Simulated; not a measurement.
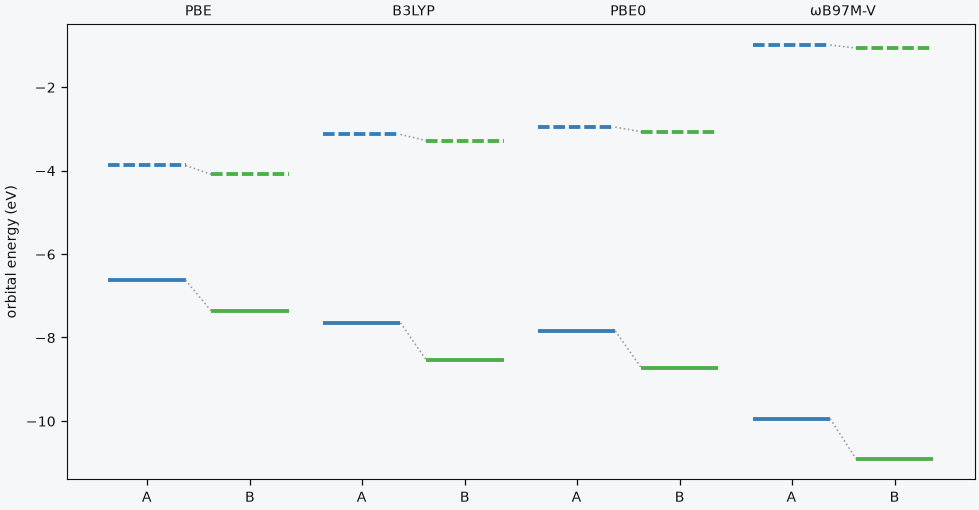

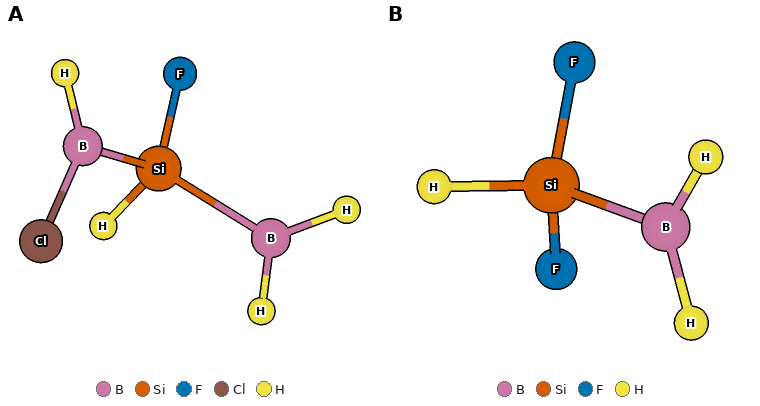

One change: A, B₂SiH₄ClF (SMILES B[Si@H](F)BCl), becomes B, BSiH₃F₂ (SMILES B[SiH](F)F). BHCl (bound through B) on Si is replaced by F. HOMO (solid) and LUMO (dashed) computed in def2-TZVPP at PBE0-D4/def2-TZVP geometries, both minima by their frequencies, gas phase.

**What does the change do to HOMO and LUMO?**

PBE: the HOMO falls by 0.75 eV, the LUMO falls by 0.22 eV, and the separation goes from 2.75 to 3.28 eV. B3LYP: the HOMO falls by 0.89 eV, the LUMO falls by 0.15 eV, and the separation goes from 4.51 to 5.26 eV. PBE0: the HOMO falls by 0.88 eV, the LUMO falls by 0.11 eV, and the separation goes from 4.88 to 5.65 eV. ωB97M-V: the HOMO falls by 0.96 eV, the LUMO falls by 0.07 eV, and the separation goes from 8.95 to 9.84 eV.

**Do the functionals agree on the effect?**

They agree on the direction for both levels; the HOMO shift lies between −0.96 and −0.75 eV and the LUMO shift between −0.22 and −0.07 eV, while the separations themselves differ by up to 6.6 eV between functionals.

Caveats: one conformer of each flexible molecule.
